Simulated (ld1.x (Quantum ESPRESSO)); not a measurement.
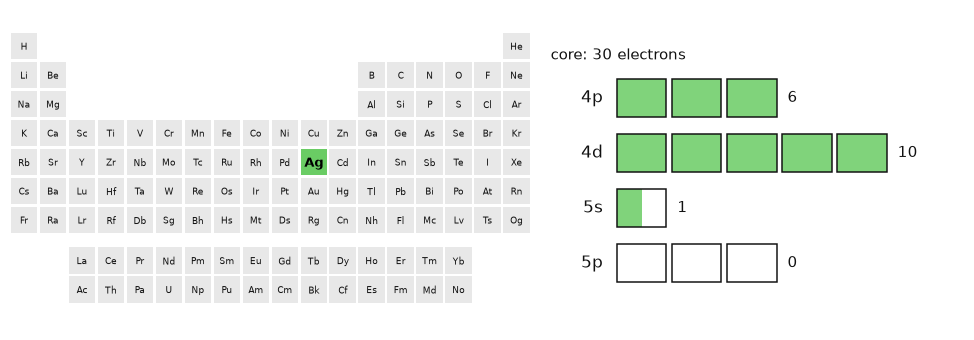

Left, the place of silver in the periodic table; right, the valence shells of the reference configuration: a box for each of the 2l + 1 orbitals, shaded by the share of the shell that is filled, with the electron count at the right.

## Ag: pseudopotential generation (part 1 of 2)

- system: silver (Ag, Z = 47), core [Ar] 3d10 4s2, reference valence 4p6 4d10 5s1 5p0, valence charge 17.
- method: ultrasoft potential, LDA (PZ), fully relativistic, made with ld1.x (Quantum ESPRESSO) 7.5

Input file:
```
 &input
   title='Ag', zed=47., rel=2, dft='PZ', iswitch=3,
   config='[Kr] 4d10 4f-2 5s1 5p0', rel_dist='average',
   nld=7, rlderiv=3.10, eminld=-6.0, emaxld=5.0, deld=0.02
 /
 &inputp
   pseudotype=3, tm=.true., lloc=-1, rcloc=1.85,
   nlcc=.false.,
   which_augfun='PSQ', rmatch_augfun=1.65,
   file_pseudopw='Ag.UPF', file_wfcaegen='ae.wfc', file_wfcncgen='nc.wfc', file_beta='beta', file_chi='chi', file_wfcusgen='us.wfc'
 /
8
5S  1  0   1.00   0.00  2.20  2.85  0.0
5S  1  0   0.00   0.45  2.20  2.85  0.0
4P  2  1   6.00   0.00  1.45  1.85  0.0
5P  3  1   0.00   0.00  1.45  1.85  0.0
4D  3  2  10.00   0.00  1.65  2.10  0.0
4D  3  2   0.00  -0.15  1.65  2.10  0.0
4F  4  3  -2.00   0.45  1.75  2.40  0.0
4F  4  3  -2.00   2.85  1.75  2.40  0.0
 &test
   configts(1)='4p6 4d10 5s1 5p0'
 /
```

Input of the test run:
```
 &input
   title='Ag', zed=47., rel=2, dft='PZ', iswitch=2,
   config='[Kr] 4d10 4f-2 5s1 5p0', rel_dist='average'
 /
 &test
   file_pseudo='Ag.UPF', nconf=8,
   configts(1)='4p6 4d10 5s1 5p0',
   configts(2)='4p6 4d10 5s0 5p0',
   configts(3)='4p6 4d9 5s0 5p0',
   configts(4)='4p6 4d8 5s0 5p0',
   configts(5)='4p5 4d10 5s1 5p0',
   configts(6)='4p6 4d7 5s0 5p0',
   configts(7)='4p6 4d10 5s0.5 5p0',
   configts(8)='4p6 4d10 5s0 5p1'
 /
```

Hardware: 1 CPU thread, shared host.

Launched with:
```bash
ld1.x < Ag.in > Ag.out
```

Log:
```
     Program LD1 v.7.5
     --------------------------- All-electron run ----------------------------

     Ag
     dirac relativistic calculation

     atomic number is 47.00
     dft =PZ   lsd =0 sic =0 latt =0  beta=0.20 tr2=1.0E-14
     Exchange-correlation= PZ
                           (   1   1   0   0   0   0   0)
     mesh =1237 r(mesh) =  99.46963 a.u. xmin = -7.00 dx = 0.01250
     1 Ry =  13.60569312 eV, c = 137.03599908

     n l j   nl                  e(Ry)          e(Ha)          e(eV)
     Spin orbit split results
     1 0 0.5 1S 1( 2.00)     -1858.3509      -929.1755    -25284.1523
     2 0 0.5 2S 1( 2.00)      -273.6153      -136.8076     -3722.7252
     2 1 0.5 2P 1( 2.00)      -254.4218      -127.2109     -3461.5845
     2 1 1.5 2P 1( 4.00)      -241.5550      -120.7775     -3286.5227
     3 0 0.5 3S 1( 2.00)       -50.1298       -25.0649      -682.0502
     3 1 0.5 3P 1( 2.00)       -42.4857       -21.2428      -578.0473
     3 1 1.5 3P 1( 4.00)       -40.2147       -20.1073      -547.1485
     4 0 0.5 4S 1( 2.00)        -6.9840        -3.4920       -95.0217
     4 1 0.5 4P 1( 2.00)        -4.5714        -2.2857       -62.1969
     4 1 1.5 4P 1( 4.00)        -4.1922        -2.0961       -57.0372
     3 2 1.5 3D 1( 4.00)       -26.6288       -13.3144      -362.3033
     3 2 2.5 3D 1( 6.00)       -26.1710       -13.0855      -356.0740
     4 2 1.5 4D 1( 4.00)        -0.5882        -0.2941        -8.0035
     4 2 2.5 4D 1( 6.00)        -0.5470        -0.2735        -7.4420
     5 0 0.5 5S 1( 1.00)        -0.3470        -0.1735        -4.7208
     5 1 0.5 5P 1( 0.00)        -0.0691        -0.0345        -0.9395
     5 1 1.5 5P 1( 0.00)        -0.0593        -0.0297        -0.8069
     Averaged results
     1 0     1S 1( 2.00)     -1858.3509      -929.1755    -25284.1523
     2 0     2S 1( 2.00)      -273.6153      -136.8076     -3722.7252
     2 1     2P 1( 6.00)      -245.8439      -122.9219     -3344.8766
     3 0     3S 1( 2.00)       -50.1298       -25.0649      -682.0502
     3 1     3P 1( 6.00)       -40.9717       -20.4858      -557.4481
     4 0     4S 1( 2.00)        -6.9840        -3.4920       -95.0217
     4 1     4P 1( 6.00)        -4.3186        -2.1593       -58.7571
     3 2     3D 1(10.00)       -26.3541       -13.1770      -358.5657
     4 2     4D 1(10.00)        -0.5635        -0.2817        -7.6666
     5 0     5S 1( 1.00)        -0.3470        -0.1735        -4.7208
     5 1     5P 1( 0.00)        -0.0626        -0.0313        -0.8511

     final scf error:  1.4E-15 reached in  26 iterations

     Etot =  -10624.672538 Ry,   -5312.336269 Ha, -144556.034079 eV

     Ekin =   11116.258490 Ry,    5558.129245 Ha,  151244.401698 eV
     Encl =  -25776.370444 Ry,  -12888.185222 Ha, -350705.386084 eV
     Eh   =    4324.363335 Ry,    2162.181668 Ha,   58835.960489 eV
     Exc  =    -288.923919 Ry,    -144.461960 Ha,   -3931.010182 eV

     normalization and overlap integrals

     s(1S/1S) =  1.000000  <r> =   0.0311  <r2> =    0.0013  r(max) =   0.0202
     s(2S/2S) =  1.000000  <r> =   0.1347  <r2> =    0.0214  r(max) =   0.1136
     s(2P/2P) =  1.000000  <r> =   0.1142  <r2> =    0.0160  r(max) =   0.0885
     s(2P/2P) =  1.000000  <r> =   0.1192  <r2> =    0.0173  r(max) =   0.0930
     s(3S/3S) =  1.000000  <r> =   0.3690  <r2> =    0.1559  r(max) =   0.3328
     s(3P/3P) =  1.000000  <r> =   0.3605  <r2> =    0.1512  r(max) =   0.3206
     s(3P/3P) =  1.000000  <r> =   0.3714  <r2> =    0.1603  r(max) =   0.3287
     s(4S/4S) =  1.000000  <r> =   0.9112  <r2> =    0.9424  r(max) =   0.8186
     s(4P/4P) =  1.000000  <r> =   0.9785  <r2> =    1.0997  r(max) =   0.8606
     s(4P/4P) =  1.000000  <r> =   1.0109  <r2> =    1.1744  r(max) =   0.8824
     s(3D/3D) =  1.000000  <r> =   0.3440  <r2> =    0.1411  r(max) =   0.2725
     s(3D/3D) =  1.000000  <r> =   0.3475  <r2> =    0.1439  r(max) =   0.2759
     s(4D/4D) =  1.000000  <r> =   1.4058  <r2> =    2.4614  r(max) =   1.0252
     s(4D/4D) =  1.000000  <r> =   1.4328  <r2> =    2.5654  r(max) =   1.0381
     s(5S/5S) =  1.000000  <r> =   3.1082  <r2> =   11.2365  r(max) =   2.4902
     s(5P/5P) =  1.000000  <r> =   4.8200  <r2> =   28.2651  r(max) =   3.5337
     s(5P/5P) =  1.000000  <r> =   5.0738  <r2> =   31.3809  r(max) =   3.7149

     ------------------------ End of All-electron run ------------------------

     --------------------- Generating US pseudopotential ---------------------

      Generating local potential from pseudized AE potential:
      Matching radius rcloc =   1.8500

      Local pseudo, rcloc= 1.868 Estimated cut-off energy=     7.24 Ry

     Fully relativistic calculation: |psi|^2

     Wfc 5S LC norm =  0.99996195 SC norm =  0.00003640 missing  0.00000166

     Wfc 4P LC norm =  0.99961260 SC norm =  0.00038740 missing  0.00000000

     Wfc 4P LC norm =  0.99963357 SC norm =  0.00036642 missing  0.00000000

     Wfc 5P LC norm =  0.99998535 SC norm =  0.00001451 missing  0.00000015

     Wfc 5P LC norm =  0.99998690 SC norm =  0.00001060 missing  0.00000250

     Wfc 4D LC norm =  0.99979149 SC norm =  0.00020849 missing  0.00000002

     Wfc 4D LC norm =  0.99979774 SC norm =  0.00020182 missing  0.00000044
      Wfc-us  5S rcutus= 2.857  Estimated cut-off energy=     5.66 Ry
      Wfc-us  5S rcutus= 2.857  Estimated cut-off energy=     7.61 Ry
      Wfc-us  4P rcutus= 1.868  Estimated cut-off energy=    25.21 Ry
      Wfc-us  4P rcutus= 1.868  Estimated cut-off energy=    25.05 Ry
      Wfc-us  5P rcutus= 1.868  Estimated cut-off energy=    47.21 Ry
      Wfc-us  5P rcutus= 1.868  Estimated cut-off energy=    46.89 Ry
      Wfc-us  4D rcutus= 2.117  Estimated cut-off energy=    26.36 Ry
      Wfc-us  4D rcutus= 2.117  Estimated cut-off energy=    26.31 Ry
      Wfc-us  4D rcutus= 2.117  Estimated cut-off energy=    32.79 Ry
      Wfc-us  4D rcutus= 2.117  Estimated cut-off energy=    31.44 Ry
      Wfc-us  4F rcutus= 2.399  Estimated cut-off energy=    24.45 Ry
      Wfc-us  4F rcutus= 2.399  Estimated cut-off energy=    24.45 Ry
      Wfc-us  4F rcutus= 2.399  Estimated cut-off energy=    28.44 Ry
      Wfc-us  4F rcutus= 2.399  Estimated cut-off energy=    28.44 Ry

     Q pseudized with Bessel functions
     Expected ecutrho=     317.8530 due to l1=  3   l2=  3

     ------------------- End of pseudopotential generation -------------------

     --------------------------- All-electron run ----------------------------

     Ag
     dirac relativistic calculation

     atomic number is 47.00
     dft =PZ   lsd =0 sic =0 latt =0  beta=0.20 tr2=1.0E-14
     Exchange-correlation= PZ
                           (   1   1   0   0   0   0   0)
     mesh =1237 r(mesh) =  99.46963 a.u. xmin = -7.00 dx = 0.01250
     1 Ry =  13.60569312 eV, c = 137.03599908

     n l j   nl                  e(Ry)          e(Ha)          e(eV)
     Spin orbit split results
     1 0 0.5 1S 1( 2.00)     -1858.3509      -929.1755    -25284.1523
     2 0 0.5 2S 1( 2.00)      -273.6153      -136.8076     -3722.7252
     2 1 0.5 2P 1( 2.00)      -254.4218      -127.2109     -3461.5845
     2 1 1.5 2P 1( 4.00)      -241.5550      -120.7775     -3286.5227
     3 0 0.5 3S 1( 2.00)       -50.1298       -25.0649      -682.0502
     3 1 0.5 3P 1( 2.00)       -42.4857       -21.2428      -578.0473
     3 1 1.5 3P 1( 4.00)       -40.2147       -20.1073      -547.1485
     4 0 0.5 4S 1( 2.00)        -6.9840        -3.4920       -95.0217
     4 1 0.5 4P 1( 2.00)        -4.5714        -2.2857       -62.1969
     4 1 1.5 4P 1( 4.00)        -4.1922        -2.0961       -57.0372
     3 2 1.5 3D 1( 4.00)       -26.6288       -13.3144      -362.3033
     3 2 2.5 3D 1( 6.00)       -26.1710       -13.0855      -356.0740
     4 2 1.5 4D 1( 4.00)        -0.5882        -0.2941        -8.0035
     4 2 2.5 4D 1( 6.00)        -0.5470        -0.2735        -7.4420
     5 0 0.5 5S 1( 1.00)        -0.3470        -0.1735        -4.7208
     5 1 0.5 5P 1( 0.00)        -0.0691        -0.0345        -0.9395
     5 1 1.5 5P 1( 0.00)        -0.0593        -0.0297        -0.8069
     Averaged results
     1 0     1S 1( 2.00)     -1858.3509      -929.1755    -25284.1523
     2 0     2S 1( 2.00)      -273.6153      -136.8076     -3722.7252
     2 1     2P 1( 6.00)      -245.8439      -122.9219     -3344.8766
     3 0     3S 1( 2.00)       -50.1298       -25.0649      -682.0502
     3 1     3P 1( 6.00)       -40.9717       -20.4858      -557.4481
     4 0     4S 1( 2.00)        -6.9840        -3.4920       -95.0217
     4 1     4P 1( 6.00)        -4.3186        -2.1593       -58.7571
     3 2     3D 1(10.00)       -26.3541       -13.1770      -358.5657
     4 2     4D 1(10.00)        -0.5635        -0.2817        -7.6666
     5 0     5S 1( 1.00)        -0.3470        -0.1735        -4.7208
     5 1     5P 1( 0.00)        -0.0626        -0.0313        -0.8511

     final scf error:  1.4E-15 reached in  26 iterations

     Etot =  -10624.672538 Ry,   -5312.336269 Ha, -144556.034079 eV

     Ekin =   11116.258490 Ry,    5558.129245 Ha,  151244.401698 eV
     Encl =  -25776.370444 Ry,  -12888.185222 Ha, -350705.386084 eV
     Eh   =    4324.363335 Ry,    2162.181668 Ha,   58835.960489 eV
     Exc  =    -288.923919 Ry,    -144.461960 Ha,   -3931.010182 eV

     normalization and overlap integrals

     s(1S/1S) =  1.000000  <r> =   0.0311  <r2> =    0.0013  r(max) =   0.0202
     s(2S/2S) =  1.000000  <r> =   0.1347  <r2> =    0.0214  r(max) =   0.1136
     s(2P/2P) =  1.000000  <r> =   0.1142  <r2> =    0.0160  r(max) =   0.0885
     s(2P/2P) =  1.000000  <r> =   0.1192  <r2> =    0.0173  r(max) =   0.0930
     s(3S/3S) =  1.000000  <r> =   0.3690  <r2> =    0.1559  r(max) =   0.3328
     s(3P/3P) =  1.000000  <r> =   0.3605  <r2> =    0.1512  r(max) =   0.3206
     s(3P/3P) =  1.000000  <r> =   0.3714  <r2> =    0.1603  r(max) =   0.3287
     s(4S/4S) =  1.000000  <r> =   0.9112  <r2> =    0.9424  r(max) =   0.8186
     s(4P/4P) =  1.000000  <r> =   0.9785  <r2> =    1.0997  r(max) =   0.8606
     s(4P/4P) =  1.000000  <r> =   1.0109  <r2> =    1.1744  r(max) =   0.8824
     s(3D/3D) =  1.000000  <r> =   0.3440  <r2> =    0.1411  r(max) =   0.2725
     s(3D/3D) =  1.000000  <r> =   0.3475  <r2> =    0.1439  r(max) =   0.2759
     s(4D/4D) =  1.000000  <r> =   1.4058  <r2> =    2.4614  r(max) =   1.0252
     s(4D/4D) =  1.000000  <r> =   1.4328  <r2> =    2.5654  r(max) =   1.0381
     s(5S/5S) =  1.000000  <r> =   3.1082  <r2> =   11.2365  r(max) =   2.4902
     s(5P/5P) =  1.000000  <r> =   4.8200  <r2> =   28.2651  r(max) =   3.5337
     s(5P/5P) =  1.000000  <r> =   5.0738  <r2> =   31.3809  r(max) =   3.7149

     ------------------------ End of All-electron run ------------------------

     Computing logarithmic derivative in   3.09913
     Computing logarithmic derivative in   3.09913
     Computing the partial wave expansion
     R is outside the sphere for l=    0 j= 0.50
     R is outside the sphere for l=    0 j= 0.50
     R is outside the sphere for l=    1 j= 0.50
     R is outside the sphere for l=    1 j= 0.50
     R is outside the sphere for l=    1 j= 1.50
     R is outside the sphere for l=    1 j= 1.50
     R is outside the sphere for l=    2 j= 1.50
     R is outside the sphere for l=    2 j= 1.50
     R is outside the sphere for l=    2 j= 2.50
     R is outside the sphere for l=    2 j= 2.50
     R is outside the sphere for l=    3 j= 2.50
     R is outside the sphere for l=    3 j= 2.50
     R is outside the sphere for l=    3 j= 3.50
     R is outside the sphere for l=    3 j= 3.50

     ---------------------- Testing the pseudopotential ----------------------

     Ag
     dirac relativistic calculation

     atomic number is 47.00   valence charge is 17.00
     dft =PZ   lsd =0 sic =0 latt =0  beta=0.20 tr2=1.0E-14
     mesh =1237 r(mesh) =  99.46963 xmin = -7.00 dx = 0.01250

     n l  j  nl             e AE (Ry)       e PS (Ry)    De AE-PS (Ry)
     2 1 0.5 4P   1( 2.00)       -4.57139       -4.57139       -0.00000
     2 1 1.5 4P   1( 4.00)       -4.19215       -4.19215       -0.00000
     3 2 1.5 4D   1( 4.00)       -0.58825       -0.58825       -0.00000
     3 2 2.5 4D   1( 6.00)       -0.54698       -0.54698        0.00000
     1 0 0.5 5S   1( 1.00)       -0.34697       -0.34697        0.00000
     3 1 0.5 5P   1( 0.00)       -0.06906       -0.06905       -0.00000
     3 1 1.5 5P   1( 0.00)       -0.05931       -0.05931        0.00000

     eps = 5.5E-15  iter =  3

     Etot =  -10624.672538 Ry,   -5312.336269 Ha, -144556.034079 eV
     Etotps =  -225.309300 Ry,    -112.654650 Ha,   -3065.489195 eV

     Ekin =      39.395366 Ry,      19.697683 Ha,     536.001261 eV
     Encl =    -463.708858 Ry,    -231.854429 Ha,   -6309.080419 eV
     Ehrt =     200.569457 Ry,     100.284729 Ha,    2728.886486 eV
     Ecxc =     -22.839406 Ry,     -11.419703 Ha,    -310.745944 eV
     Epseu=      21.274140 Ry,      10.637070 Ha,     289.449421 eV

     ---------------------- End of pseudopotential test ----------------------
```

Output of the test run (extracts):
```
     ---------------------- Testing the pseudopotential ----------------------

     Ag
     dirac relativistic calculation

     atomic number is 47.00   valence charge is 17.00
     dft =PZ   lsd =0 sic =0 latt =0  beta=0.20 tr2=1.0E-14
     mesh =1237 r(mesh) =  99.46963 xmin = -7.00 dx = 0.01250

     n l  j  nl             e AE (Ry)       e PS (Ry)    De AE-PS (Ry)
     2 1 0.5 4P   1( 2.00)       -4.57139       -4.57139       -0.00000
     2 1 1.5 4P   1( 4.00)       -4.19215       -4.19215       -0.00000
     3 2 1.5 4D   1( 4.00)       -0.58825       -0.58825       -0.00000
     3 2 2.5 4D   1( 6.00)       -0.54698       -0.54698        0.00000
     1 0 0.5 5S   1( 1.00)       -0.34697       -0.34697        0.00000
     3 1 0.5 5P   1( 0.00)       -0.06906       -0.06905       -0.00000
     3 1 1.5 5P   1( 0.00)       -0.05931       -0.05931        0.00000

     eps = 5.5E-15  iter =  3

     Etot =  -10624.672538 Ry,   -5312.336269 Ha, -144556.034079 eV
     Etotps =  -225.309300 Ry,    -112.654650 Ha,   -3065.489195 eV

     Ekin =      39.395366 Ry,      19.697683 Ha,     536.001261 eV
     Encl =    -463.708858 Ry,    -231.854429 Ha,   -6309.080419 eV
     Ehrt =     200.569457 Ry,     100.284729 Ha,    2728.886486 eV
     Ecxc =     -22.839406 Ry,     -11.419703 Ha,    -310.745944 eV
     Epseu=      21.274140 Ry,      10.637070 Ha,     289.449421 eV

     ---------------------- End of pseudopotential test ----------------------
```

(Continued in part 2.) Outcome of the run: generated, with a ghost state.

The calculation behind this took 2.3 s on one thread (processor not recorded).
